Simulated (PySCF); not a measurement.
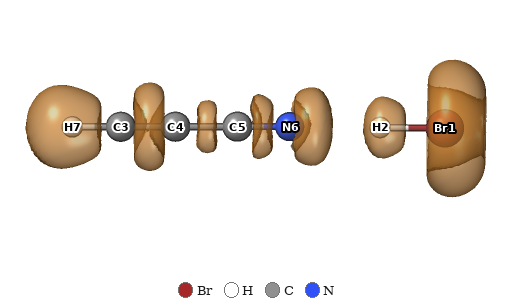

*HBr···C$_{3}$HN. Isosurface of the ELF at 0.8 (orange), seen from one side. Only the valence region is drawn (cores and ρ < 0.01 e/Å³ removed).*

Geometry: PBE0-D3(BJ)/def2-SVPD.

The calculation used wB97M-D3(BJ)/def2-TZVPD, SCF density, gas phase (PySCF).

| atom | x (Å) | y (Å) | z (Å) |
| --- | --- | --- | --- |
| Br | 1.3689 | -0.4472 | 1.0780 |
| H | 0.0470 | -0.5158 | 0.5124 |
| C | -5.2113 | -0.8347 | -1.7792 |
| C | -4.1047 | -0.7640 | -1.2923 |
| C | -2.8482 | -0.6835 | -0.7419 |
| N | -1.7886 | -0.6159 | -0.2780 |
| H | -6.1942 | -0.8975 | -2.2107 |

Question: Identify the bonds, lone pairs and shells in this picture.

Answer: The surface consists of two regions between bonded C–C atoms (shared pairs), one region between bonded C–N atoms (shared pairs), two regions around hydrogen nuclei, one ring or bowl of non-bonding electrons around Br and one lobe on N, pointing away from the bonds (lone pairs).

Values along some short contacts:
N6···H2 (2.00 Å): the ELF dips to about 0.10 between them. C–N (1.16 Å): the ELF peaks at about 0.85 between the atoms; a short, multiple covalent bond.

Time and hardware: the PySCF run behind this (7 atoms in its input) took 42 s on one thread of Arm Neoverse V2, with a peak memory of 0.7 GiB. The host was shared with other jobs.
